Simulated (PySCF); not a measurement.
# C₄H₆F₂: core binding energies at several levels of theory, part 2 of 4

PySCF 2.14.0. Atoms count from 0. The steps go on from the part before.

### Step 4. X-ray photoelectron lines: PBE0, X2C

The job: settings as JSON, then the geometry in Å.

```
{"job": {"kind": "xps", "xc": "PBE0"}, "charge": 0, "multiplicity": 1}
C      1.625593    -0.558693    -0.347792
C      0.591314     0.499830    -0.539981
C     -0.687538     0.486541    -0.171702
F     -1.463178     1.554970    -0.433631
C     -1.531656    -0.534010     0.525594
F     -0.862696    -1.684124     0.825930
H      2.017063    -0.897681    -1.321112
H      2.485537    -0.155312     0.211742
H      1.240008    -1.429587     0.191963
H      0.900506     1.420207    -1.048680
H     -2.395515    -0.774057    -0.120671
H     -1.929267    -0.090969     1.456643
```

Method: delta-SCF UKS PBE0, pcX-2 on the ionised atom, pcseg-1 elsewhere, spin-free X2C.

What it wrote:

```text
ground state, core basis on atom 0 (C), 145 functions
  cycle   1  E = -355.41639214  |g| = 5.67e-01
  cycle   2  E = -355.34563426  |g| = 8.28e-01
  cycle   3  E = -355.47683368  |g| = 8.74e-02
  cycle   4  E = -355.47836014  |g| = 4.21e-02
  cycle   5  E = -355.47871908  |g| = 9.63e-03
  cycle   6  E = -355.47873748  |g| = 3.21e-03
  cycle   7  E = -355.47873806  |g| = 3.25e-04
  E(ground) = -355.47875785 Eh
hole in C 1s of atom 0
  cycle   1  E = -344.25758939  |g| = 1.51e+00
  cycle   2  E = -343.96138943  |g| = 1.53e+00
  cycle   3  E = -344.76724665  |g| = 2.89e-01
  cycle   4  E = -344.78899417  |g| = 1.75e-01
  cycle   5  E = -344.80284953  |g| = 2.47e-02
  cycle   6  E = -344.80310669  |g| = 8.35e-03
  cycle   7  E = -344.80313845  |g| = 2.45e-03
  cycle   8  E = -344.80314319  |g| = 1.41e-03
  cycle   9  E = -344.80314483  |g| = 4.94e-04
  E(ion) = -344.80311733 Eh   <S^2> = 0.7623   hole on atom = 1.000   binding energy = 290.499 eV
ground state, core basis on atom 1 (C), 145 functions
  cycle   1  E = -355.48179333  |g| = 5.90e-02
  cycle   2  E = -355.48177380  |g| = 1.82e-02
  cycle   3  E = -355.48175272  |g| = 2.08e-02
  cycle   4  E = -355.48184877  |g| = 3.53e-03
  cycle   5  E = -355.48185053  |g| = 2.50e-04
  E(ground) = -355.48208742 Eh
hole in C 1s of atom 1
  cycle   1  E = -344.25220619  |g| = 1.52e+00
  cycle   2  E = -343.71332403  |g| = 1.74e+00
  cycle   3  E = -344.76067356  |g| = 3.73e-01
  cycle   4  E = -344.80261083  |g| = 2.06e-01
  cycle   5  E = -344.81714335  |g| = 4.30e-02
  cycle   6  E = -344.81781407  |g| = 1.30e-02
  cycle   7  E = -344.81791481  |g| = 4.71e-03
  cycle   8  E = -344.81794682  |g| = 2.99e-03
  cycle   9  E = -344.81796326  |g| = 1.46e-03
  cycle  10  E = -344.81796916  |g| = 8.36e-04
  cycle  11  E = -344.81796970  |g| = 2.68e-04
  E(ion) = -344.81820409 Eh   <S^2> = 0.7780   hole on atom = 1.000   binding energy = 290.179 eV
ground state, core basis on atom 2 (C), 145 functions
  cycle   1  E = -355.48626222  |g| = 6.50e-02
  cycle   2  E = -355.48592930  |g| = 4.88e-02
  cycle   3  E = -355.48625916  |g| = 3.02e-02
  cycle   4  E = -355.48647204  |g| = 4.57e-03
  cycle   5  E = -355.48647611  |g| = 3.56e-04
  E(ground) = -355.48640932 Eh
hole in C 1s of atom 2
  cycle   1  E = -344.17933553  |g| = 1.52e+00
  cycle   2  E = -343.39600781  |g| = 1.96e+00
  cycle   3  E = -344.68330581  |g| = 3.86e-01
  cycle   4  E = -344.73038673  |g| = 1.82e-01
  cycle   5  E = -344.74197316  |g| = 4.00e-02
  cycle   6  E = -344.74262578  |g| = 1.25e-02
  cycle   7  E = -344.74272087  |g| = 4.44e-03
  cycle   8  E = -344.74277182  |g| = 2.74e-03
  cycle   9  E = -344.74279188  |g| = 1.53e-03
  cycle  10  E = -344.74279824  |g| = 6.42e-04
  cycle  11  E = -344.74279940  |g| = 3.50e-04
  E(ion) = -344.74277501 Eh   <S^2> = 0.7854   hole on atom = 1.000   binding energy = 292.349 eV
ground state, core basis on atom 3 (F), 145 functions
  cycle   1  E = -355.53057700  |g| = 1.11e-01
  cycle   2  E = -355.53034812  |g| = 5.47e-02
  cycle   3  E = -355.53044832  |g| = 4.93e-02
  cycle   4  E = -355.53079814  |g| = 1.59e-03
  cycle   5  E = -355.53079801  |g| = 6.77e-04
  cycle   6  E = -355.53079754  |g| = 1.75e-04
  E(ground) = -355.53075534 Eh
hole in F 1s of atom 3
  cycle   1  E = -329.18874095  |g| = 2.60e+00
  cycle   2  E = -329.16137958  |g| = 2.08e+00
  cycle   3  E = -329.99922466  |g| = 4.68e-01
  cycle   4  E = -330.02222862  |g| = 3.87e-01
  cycle   5  E = -330.09380958  |g| = 2.68e-02
  cycle   6  E = -330.09404790  |g| = 1.37e-02
  cycle   7  E = -330.09413547  |g| = 2.52e-03
  cycle   8  E = -330.09413711  |g| = 1.11e-03
  cycle   9  E = -330.09413730  |g| = 2.05e-04
  E(ion) = -330.09405289 Eh   <S^2> = 0.7554   hole on atom = 1.000   binding energy = 692.168 eV
ground state, core basis on atom 4 (C), 145 functions
  cycle   1  E = -355.48288048  |g| = 8.40e-02
  cycle   2  E = -355.48223656  |g| = 8.88e-02
  cycle   3  E = -355.48343761  |g| = 1.80e-02
  cycle   4  E = -355.48348920  |g| = 3.10e-03
  cycle   5  E = -355.48349118  |g| = 5.98e-04
  cycle   6  E = -355.48349127  |g| = 1.90e-04
  E(ground) = -355.48345179 Eh
hole in C 1s of atom 4
  cycle   1  E = -344.16698633  |g| = 1.51e+00
  cycle   2  E = -342.62784245  |g| = 2.19e+00
  cycle   3  E = -344.56370387  |g| = 5.77e-01
  cycle   4  E = -344.67665488  |g| = 2.95e-01
  cycle   5  E = -344.70432477  |g| = 7.60e-02
  cycle   6  E = -344.70622810  |g| = 2.05e-02
  cycle   7  E = -344.70643343  |g| = 5.17e-03
  cycle   8  E = -344.70645331  |g| = 3.83e-03
  cycle   9  E = -344.70646153  |g| = 1.70e-03
  cycle  10  E = -344.70646485  |g| = 5.69e-04
  cycle  11  E = -344.70646504  |g| = 3.17e-04
  E(ion) = -344.70646048 Eh   <S^2> = 0.7648   hole on atom = 1.000   binding energy = 293.257 eV
ground state, core basis on atom 5 (F), 145 functions
  cycle   1  E = -355.52968135  |g| = 1.11e-01
  cycle   2  E = -355.52945468  |g| = 5.41e-02
  cycle   3  E = -355.52952257  |g| = 4.93e-02
  cycle   4  E = -355.52988335  |g| = 4.42e-03
  cycle   5  E = -355.52988781  |g| = 6.49e-04
  cycle   6  E = -355.52988723  |g| = 9.53e-05
  E(ground) = -355.53011326 Eh
hole in F 1s of atom 5
  cycle   1  E = -329.19891892  |g| = 2.59e+00
  cycle   2  E = -328.86675739  |g| = 2.19e+00
  cycle   3  E = -329.93984172  |g| = 5.87e-01
  cycle   4  E = -330.06720606  |g| = 2.50e-01
  cycle   5  E = -330.08899417  |g| = 9.04e-02
  cycle   6  E = -330.09218065  |g| = 3.28e-02
  cycle   7  E = -330.09267121  |g| = 7.76e-03
  cycle   8  E = -330.09269271  |g| = 4.02e-03
  cycle   9  E = -330.09270041  |g| = 8.30e-04
  cycle  10  E = -330.09270086  |g| = 4.67e-04
  E(ion) = -330.09295746 Eh   <S^2> = 0.7553   hole on atom = 1.000   binding energy = 692.180 eV
```

Run time: 41 s. Hardware: 1 thread of Arm Neoverse V2, shared host; peak memory 0.55 GiB.

The holes in one table. −ε is the ground-state orbital energy:

```
     hole  stands for                                  environment  ΔSCF (eV)  −ε (eV)   ⟨S²⟩
C1s on C0          C0                        allylic methyl carbon     290.50    278.4  0.762
C1s on C1          C1                                    alkene CH     290.18    278.6  0.778
C1s on C2          C2  fully substituted alkene carbon bonded to F     292.35    280.7  0.785
F1s on F3          F3                             vinylic fluorine     692.17    675.0  0.755
C1s on C4          C4                  allylic sp3 CH2 bonded to F     293.26    281.0  0.765
F1s on F5          F5                    fluorine on an sp3 carbon     692.18    674.7  0.755
```

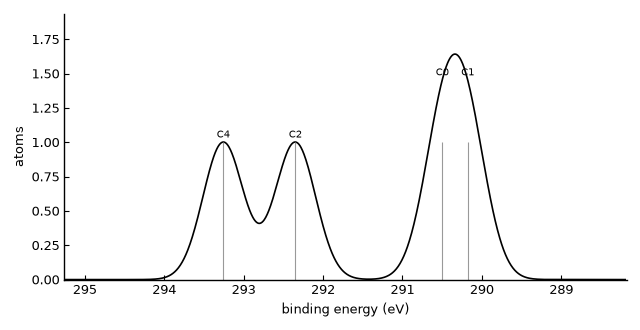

The C1s photoelectron lines, weighted by the number of atoms. Lines are broadened to a width of 0.60 eV (Gaussian).

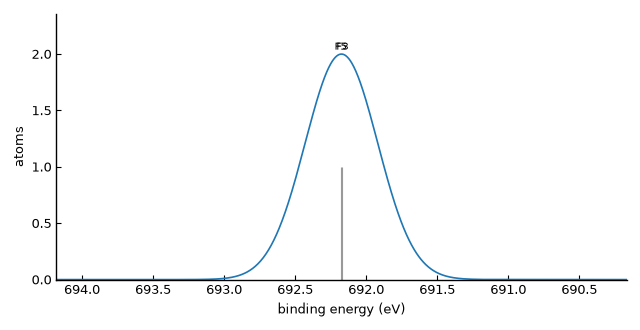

The F1s photoelectron lines, weighted by the number of atoms. Lines are broadened to a width of 0.60 eV (Gaussian).

### Step 5. Core holes by ΔSCF: PBE, X2C

Same as in step 4 but for these lines:

```diff
@@ -1,2 +1,2 @@
-{"job": {"kind": "xps", "xc": "PBE0"}, "charge": 0, "multiplicity": 1}
+{"job": {"kind": "xps", "xc": "PBE"}, "charge": 0, "multiplicity": 1}
 C      1.625593    -0.558693    -0.347792
```

Level: delta-SCF UKS PBE, pcX-2 on the ionised atom, pcseg-1 elsewhere, spin-free X2C.

What it wrote:

```text
ground state, core basis on atom 0 (C), 145 functions
  cycle   1  E = -355.38638467  |g| = 6.16e-01
  cycle   2  E = -355.18010020  |g| = 1.14e+00
  cycle   3  E = -355.45227772  |g| = 2.32e-01
  cycle   4  E = -355.46573457  |g| = 6.56e-02
  cycle   5  E = -355.46649925  |g| = 2.65e-02
  cycle   6  E = -355.46664435  |g| = 5.24e-03
  cycle   7  E = -355.46665025  |g| = 1.40e-03
  cycle   8  E = -355.46665060  |g| = 2.59e-04
  E(ground) = -355.46667362 Eh
hole in C 1s of atom 0
  cycle   1  E = -344.25875681  |g| = 1.52e+00
  cycle   2  E = -343.37503733  |g| = 1.97e+00
  cycle   3  E = -344.70069855  |g| = 4.78e-01
  cycle   4  E = -344.71000329  |g| = 4.49e-01
  cycle   5  E = -344.80476279  |g| = 6.06e-02
  cycle   6  E = -344.80596659  |g| = 3.08e-02
  cycle   7  E = -344.80631264  |g| = 7.71e-03
  cycle   8  E = -344.80633452  |g| = 2.82e-03
  cycle   9  E = -344.80633761  |g| = 8.17e-04
  cycle  10  E = -344.80633869  |g| = 3.55e-04
  E(ion) = -344.80629402 Eh   <S^2> = 0.7601   hole on atom = 1.000   binding energy = 290.084 eV
ground state, core basis on atom 1 (C), 145 functions
  cycle   1  E = -355.46895862  |g| = 7.32e-02
  cycle   2  E = -355.46874425  |g| = 3.42e-02
  cycle   3  E = -355.46820608  |g| = 5.75e-02
  cycle   4  E = -355.46900793  |g| = 8.99e-03
  cycle   5  E = -355.46902975  |g| = 8.82e-04
  cycle   6  E = -355.46902907  |g| = 3.12e-04
  E(ground) = -355.46933337 Eh
hole in C 1s of atom 1
  cycle   1  E = -344.25605238  |g| = 1.53e+00
  cycle   2  E = -343.02885855  |g| = 2.19e+00
  cycle   3  E = -344.71403971  |g| = 5.13e-01
  cycle   4  E = -344.75500032  |g| = 4.38e-01
  cycle   5  E = -344.81720805  |g| = 1.08e-01
  cycle   6  E = -344.82162670  |g| = 2.96e-02
  cycle   7  E = -344.82201708  |g| = 9.65e-03
  cycle   8  E = -344.82205831  |g| = 4.59e-03
  cycle   9  E = -344.82206827  |g| = 1.11e-03
  cycle  10  E = -344.82206864  |g| = 7.28e-04
  cycle  11  E = -344.82206825  |g| = 2.57e-04
  E(ion) = -344.82236422 Eh   <S^2> = 0.7683   hole on atom = 1.000   binding energy = 289.719 eV
ground state, core basis on atom 2 (C), 145 functions
  cycle   1  E = -355.47300063  |g| = 7.98e-02
  cycle   2  E = -355.47173278  |g| = 8.05e-02
  cycle   3  E = -355.47237055  |g| = 5.94e-02
  cycle   4  E = -355.47321074  |g| = 1.85e-02
  cycle   5  E = -355.47327860  |g| = 1.09e-03
  cycle   6  E = -355.47327861  |g| = 3.58e-04
  E(ground) = -355.47317869 Eh
hole in C 1s of atom 2
  cycle   1  E = -344.18574787  |g| = 1.53e+00
  cycle   2  E = -341.35268144  |g| = 2.81e+00
  cycle   3  E = -344.44950720  |g| = 7.94e-01
  cycle   4  E = -344.59724678  |g| = 6.15e-01
  cycle   5  E = -344.73661326  |g| = 1.62e-01
  cycle   6  E = -344.74678221  |g| = 6.07e-02
  cycle   7  E = -344.74833671  |g| = 1.91e-02
  cycle   8  E = -344.74847670  |g| = 7.54e-03
  cycle   9  E = -344.74850287  |g| = 1.38e-03
  cycle  10  E = -344.74850427  |g| = 7.30e-04
  cycle  11  E = -344.74850424  |g| = 4.06e-04
  E(ion) = -344.74845633 Eh   <S^2> = 0.7719   hole on atom = 1.000   binding energy = 291.835 eV
ground state, core basis on atom 3 (F), 145 functions
  cycle   1  E = -355.51751388  |g| = 1.40e-01
  cycle   2  E = -355.51650837  |g| = 9.36e-02
  cycle   3  E = -355.51646150  |g| = 9.59e-02
  cycle   4  E = -355.51780167  |g| = 9.95e-03
  cycle   5  E = -355.51782665  |g| = 1.80e-03
  cycle   6  E = -355.51782845  |g| = 3.95e-04
  E(ground) = -355.51777442 Eh
hole in F 1s of atom 3
  cycle   1  E = -329.18252917  |g| = 2.62e+00
  cycle   2  E = -328.22901724  |g| = 2.67e+00
  cycle   3  E = -329.55065786  |g| = 1.03e+00
  cycle   4  E = -329.85380598  |g| = 7.04e-01
  cycle   5  E = -330.08557405  |g| = 1.13e-01
  cycle   6  E = -330.08872274  |g| = 7.72e-02
  cycle   7  E = -330.09153409  |g| = 1.56e-02
  cycle   8  E = -330.09161326  |g| = 4.78e-03
  cycle   9  E = -330.09162281  |g| = 8.06e-04
  cycle  10  E = -330.09162366  |g| = 2.79e-04
  E(ion) = -330.09149925 Eh   <S^2> = 0.7544   hole on atom = 1.000   binding energy = 691.884 eV
ground state, core basis on atom 4 (C), 145 functions
  cycle   1  E = -355.47047778  |g| = 9.02e-02
  cycle   2  E = -355.46905541  |g| = 1.09e-01
  cycle   3  E = -355.47077686  |g| = 3.59e-02
  cycle   4  E = -355.47098174  |g| = 6.53e-03
  cycle   5  E = -355.47099109  |g| = 1.88e-03
  cycle   6  E = -355.47099236  |g| = 5.99e-04
  cycle   7  E = -355.47099336  |g| = 9.62e-05
  E(ground) = -355.47093541 Eh
hole in C 1s of atom 4
  cycle   1  E = -344.17197934  |g| = 1.52e+00
  cycle   2  E = -341.16466919  |g| = 2.74e+00
  cycle   3  E = -344.34802537  |g| = 9.54e-01
  cycle   4  E = -344.62476557  |g| = 5.04e-01
  cycle   5  E = -344.70627221  |g| = 1.39e-01
  cycle   6  E = -344.71006604  |g| = 8.04e-02
  cycle   7  E = -344.71278158  |g| = 3.27e-02
  cycle   8  E = -344.71333645  |g| = 5.41e-03
  cycle   9  E = -344.71334839  |g| = 2.18e-03
  cycle  10  E = -344.71334967  |g| = 7.84e-04
  cycle  11  E = -344.71334981  |g| = 1.84e-04
  E(ion) = -344.71333807 Eh   <S^2> = 0.7616   hole on atom = 1.000   binding energy = 292.729 eV
ground state, core basis on atom 5 (F), 145 functions
  cycle   1  E = -355.51688402  |g| = 1.40e-01
  cycle   2  E = -355.51594390  |g| = 9.10e-02
  cycle   3  E = -355.51577862  |g| = 9.44e-02
  cycle   4  E = -355.51711016  |g| = 1.74e-02
  cycle   5  E = -355.51718850  |g| = 1.03e-03
  cycle   6  E = -355.51718790  |g| = 3.00e-04
  E(ground) = -355.51748077 Eh
hole in F 1s of atom 5
  cycle   1  E = -329.19347521  |g| = 2.61e+00
  cycle   2  E = -327.55850385  |g| = 2.77e+00
  cycle   3  E = -329.39296310  |g| = 1.16e+00
  cycle   4  E = -330.01170166  |g| = 4.41e-01
  cycle   5  E = -330.02260192  |g| = 3.56e-01
  cycle   6  E = -330.08359533  |g| = 1.18e-01
  cycle   7  E = -330.08947499  |g| = 3.79e-02
  cycle   8  E = -330.08998586  |g| = 5.50e-03
  cycle   9  E = -330.08999575  |g| = 2.61e-03
  cycle  10  E = -330.08999871  |g| = 3.92e-04
  E(ion) = -330.09033098 Eh   <S^2> = 0.7543   hole on atom = 1.000   binding energy = 691.908 eV
```

Wall time 22 s (1 thread of Arm Neoverse V2, shared host); peak memory 0.55 GiB.

Binding energies by hole, beside the orbital energy of the ground state; the difference holds orbital relaxation and, for a density functional, its self-interaction error:

```
     hole  stands for                                  environment  ΔSCF (eV)  −ε (eV)   ⟨S²⟩
C1s on C0          C0                        allylic methyl carbon     290.08    269.1  0.760
C1s on C1          C1                                    alkene CH     289.72    269.2  0.768
C1s on C2          C2  fully substituted alkene carbon bonded to F     291.83    271.3  0.772
F1s on F3          F3                             vinylic fluorine     691.88    661.0  0.754
C1s on C4          C4                  allylic sp3 CH2 bonded to F     292.73    271.6  0.762
F1s on F5          F5                    fluorine on an sp3 carbon     691.91    660.7  0.754
```

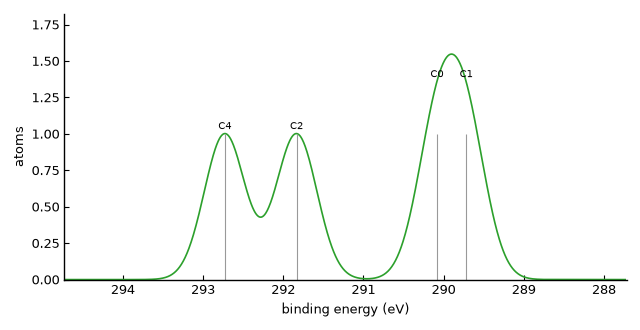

The C1s photoelectron lines, weighted by the number of atoms. Lines are broadened to a width of 0.60 eV (Gaussian).

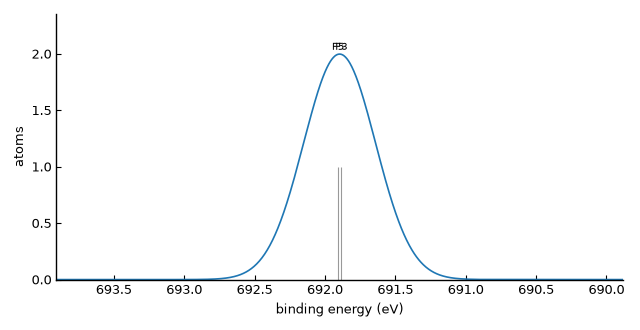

The F1s photoelectron lines, weighted by the number of atoms. Lines are broadened to a width of 0.60 eV (Gaussian).

[end of part 2 of 4]
